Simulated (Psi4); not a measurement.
# P2H4 (SMILES PP): MP3/aug-cc-pVDZ

Aim: the energy change on altering one bond length of P2H4 at MP3/aug-cc-pVDZ, from 2 runs. 

The results are computed with Psi4 1.11.

## (1) The structure to begin with

The species is P2H4 (6 atoms), meant as a singlet with charge 0. As SMILES, `PP`. The shape is that of a PBE0-D4/def2-TZVP optimisation. This is one conformer, not always the lowest.

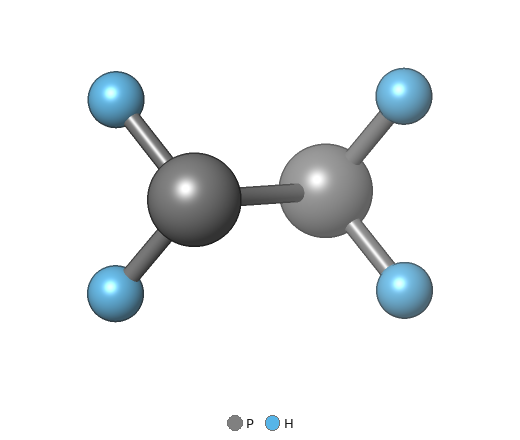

Viewed from a chosen angle; phosphorus grey, hydrogen blue.

## (2) A single-point energy at MP3/aug-cc-pVDZ

Contents of job.json:

```json
{
  "schema_name": "qcschema_input",
  "schema_version": 1,
  "molecule": {
    "schema_name": "qcschema_molecule",
    "schema_version": 2,
    "symbols": ["P", "P", "H", "H", "H", "H"],
    "geometry": [0.68993901, -1.98194476, -0.15552446, -0.69012798, 1.98251168, 0.14758761, -0.93919388, -2.87540727, 1.78579119, -1.08111232, -2.63219952, -2.06906113, 0.9501543, 2.88107645, -1.78182276, 1.07034088, 2.62596342, 2.07302956],
    "molecular_charge": 0,
    "molecular_multiplicity": 1,
    "fix_symmetry": "c1"
  },
  "driver": "energy",
  "model": {
    "method": "mp3",
    "basis": "aug-cc-pVDZ"
  },
  "keywords": {
    "puream": true,
    "e_convergence": 1e-09,
    "d_convergence": 1e-08,
    "scf_type": "pk",
    "num_frozen_docc": 10,
    "mp_type": "conv"
  }
}
```

Launch:

```console
$ psi4 --qcschema job.json -n 1 --memory 1600MB
```

stdout:

```text
[...]
  Running in c1 symmetry.
[...]
  Nuclear repulsion =   88.619053925091251
[...]
  Multiplicity = 1
[...]
  Nalpha       = 17
  Nbeta        = 17
[...]
    Number of basis functions: 90
[...]
   @RHF iter   1:  -683.75324826333565   -3.81161e-01   2.07322e-03 DIIS/ADIIS
[...]
   @RHF iter  10:  -683.79660406095672   -7.73070e-12   3.41037e-09 DIIS
[...]
    Orbital Energies [Eh]
    ---------------------
    Doubly Occupied:
       1A    -79.961286     2A    -79.961280     3A     -7.501871
       4A     -7.501729     5A     -5.395401     6A     -5.395344
       7A     -5.395303     8A     -5.395119     9A     -5.393932
      10A     -5.393836    11A     -0.907964    12A     -0.779978
      13A     -0.551935    14A     -0.495758    15A     -0.457125
      16A     -0.449325    17A     -0.341032
[...]
  @RHF Final Energy:  -683.79660406095672
   => Energetics <=
    Nuclear Repulsion Energy =             88.6190539250912508
    One-Electron Energy =               -1122.2748796366875013
    Two-Electron Energy =                 349.8592216506394266
    Total Energy =                       -683.7966040609567244
[...]
 Multipole Moments:
 ------------------------------------------------------------------------------------
     Multipole            Electronic (a.u.)      Nuclear  (a.u.)        Total (a.u.)
 ------------------------------------------------------------------------------------
 L = 1.  Multiply by 2.5417464519 to convert [e a0] to [Debye]
 Dipole X            :         -0.0001951            0.0002725            0.0000774
 Dipole Y            :          0.0007672           -0.0008175           -0.0000502
 Dipole Z            :         -0.0101363            0.0114446            0.0013083
 Magnitude           :                                                    0.0013116
[...]
	SCS-MP2 Total Energy (a.u.)        :  -684.06950412990057
	SOS-MP2 Total Energy (a.u.)        :  -684.07306714421259
[...]
	SOS-PI-MP2 Total Energy (a.u.)     :  -684.09433353523218
[...]
	MP2 Total Energy (a.u.)            :  -684.06237810127686
[...]
	SCS-MP3 Total Energy (a.u.)        :  -684.07944581209790
[...]
	MP3 Total Energy (a.u.)            :  -684.10214483006644
[...]
```

The result, in JSON:

```text
{
 "driver": "energy",
 "model": {
  "method": "mp3",
  "basis": "aug-cc-pVDZ"
 },
 "success": true,
 "return_result": -684.1021448300664,
 "properties": {
  "calcinfo_nbasis": 90,
  "calcinfo_nmo": 90,
  "calcinfo_nalpha": 17,
  "calcinfo_nbeta": 17,
  "calcinfo_natom": 6,
  "nuclear_repulsion_energy": 88.61905392509125,
  "return_energy": -684.1021448300664,
  "scf_one_electron_energy": -1122.2748796366875,
  "scf_two_electron_energy": 349.8592216506394,
  "scf_dipole_moment": [7.738519985467374e-05, -5.022331578574679e-05, 0.0013083057866655756],
  "scf_total_energy": -683.7966040609567,
  "scf_iterations": 10,
  "mp2_same_spin_correlation_energy": -0.053110130123326146,
  "mp2_opposite_spin_correlation_energy": -0.21266391019678044,
  "mp2_singles_energy": 0.0,
  "mp2_doubles_energy": -0.2657740403201066,
  "mp2_correlation_energy": -0.26577404032013874,
  "mp2_total_energy": -684.0623781012769
 }
}
```

It took 11 s on 1 thread of AMD EPYC 9R45 (Zen 5), shared host; peak memory 0.66 GiB.

## (3) The distorted shape, same level

Contents of h4p2.xyz:

```xyz
6
H4P2
P      0.505674    -0.997187     0.069583
P     -0.224626     1.100713     0.229983
H     -0.356426    -1.469987     1.096883
H     -0.572100    -1.392900    -1.094900
H      0.643374     1.576213    -0.791017
H      0.706974     1.441213     1.248883
```

Contents of run_ase.py:

```python
import numpy as np
from ase.calculators.psi4 import Psi4
from ase.io import read

mol = read('h4p2.xyz')
calc = Psi4(atoms=mol, method='mp3', basis='aug-cc-pVDZ', memory='1600MB', num_threads=1, charge=0, multiplicity=1, label='h4p2', reference='rhf')
calc.psi4.set_options({'puream': True, 'e_convergence': 1e-09, 'd_convergence': 1e-08, 'scf_type': 'pk', 'num_frozen_docc': 10, 'mp_type': 'conv'})
mol.calc = calc

print(f'energy: {mol.get_potential_energy():.6f} eV')
```

Launch:

```console
$ python run_ase.py
```

h4p2.dat:

```text
[...]
  Running in c1 symmetry.
[...]
  Nuclear repulsion =   87.728825420751221
[...]
  Multiplicity = 1
[...]
  Nalpha       = 17
  Nbeta        = 17
[...]
    Number of basis functions: 90
[...]
   @RHF iter   1:  -683.73790010816265   -4.61218e-01   2.07152e-03 DIIS/ADIIS
[...]
   @RHF iter  11:  -683.78272813750868   -6.48015e-12   3.23791e-09 DIIS
[...]
    Orbital Energies [Eh]
    ---------------------
    Doubly Occupied:
       1A    -79.977051     2A    -79.963176     3A     -7.513788
       4A     -7.503634     5A     -5.407195     6A     -5.406893
       7A     -5.405622     8A     -5.397122     9A     -5.397060
      10A     -5.395708    11A     -0.902955    12A     -0.769109
      13A     -0.544289    14A     -0.485101    15A     -0.453771
      16A     -0.446228    17A     -0.342662
[...]
  @RHF Final Energy:  -683.78272813750868
   => Energetics <=
    Nuclear Repulsion Energy =             87.7288254207512210
    One-Electron Energy =               -1120.4003770411704863
    Two-Electron Energy =                 348.8888234829105386
    Total Energy =                       -683.7827281375086841
[...]
 Multipole Moments:
 ------------------------------------------------------------------------------------
     Multipole            Electronic (a.u.)      Nuclear  (a.u.)        Total (a.u.)
 ------------------------------------------------------------------------------------
 L = 1.  Multiply by 2.5417464519 to convert [e a0] to [Debye]
 Dipole X            :          0.1860292           -0.1274106            0.0586186
 Dipole Y            :          0.0979129           -0.0476975            0.0502154
 Dipole Z            :          0.2179770           -0.1265105            0.0914665
 Magnitude           :                                                    0.1196822
[...]
	SCS-MP2 Total Energy (a.u.)        :  -684.05770312868810
	SOS-MP2 Total Energy (a.u.)        :  -684.06144263616727
[...]
	SOS-PI-MP2 Total Energy (a.u.)     :  -684.08288221298722
[...]
	MP2 Total Energy (a.u.)            :  -684.05022411372931
[...]
	SCS-MP3 Total Energy (a.u.)        :  -684.06776257775948
[...]
	MP3 Total Energy (a.u.)            :  -684.09046191001471
[...]
```

The script printed:

```text
energy: -18615.049635 eV
```

It took 8.4 s on 1 thread of AMD EPYC 9R45 (Zen 5), shared host; peak memory 0.67 GiB.

## (4) What came out

Level: MP3/aug-cc-pVDZ, 10 core orbitals frozen.

```
                                                         quantity          value
                                        first shape: total energy  -684.10214 Eh
                 first shape: HOMO energy (Hartree–Fock orbitals)       -9.28 eV
                 first shape: LUMO energy (Hartree–Fock orbitals)        0.97 eV
               first shape: HOMO–LUMO gap (Hartree–Fock orbitals)       10.25 eV
        first shape: correlation energy (10 core orbitals frozen)     -305.5 mEh
                                    distorted shape: total energy  -684.09046 Eh
             distorted shape: HOMO energy (Hartree–Fock orbitals)       -9.32 eV
             distorted shape: LUMO energy (Hartree–Fock orbitals)        0.94 eV
           distorted shape: HOMO–LUMO gap (Hartree–Fock orbitals)       10.26 eV
    distorted shape: correlation energy (10 core orbitals frozen)     -307.7 mEh
energy change with the P1–H4 bond stretched from 1.422 to 1.635 Å       0.318 eV
```

**Reading.** With the P1–H4 bond stretched from 1.422 to 1.635 Å the energy rises by 0.32 eV (30.7 kJ/mol). The first shape isn't relaxed at this level, so the change isn't measured from a minimum.
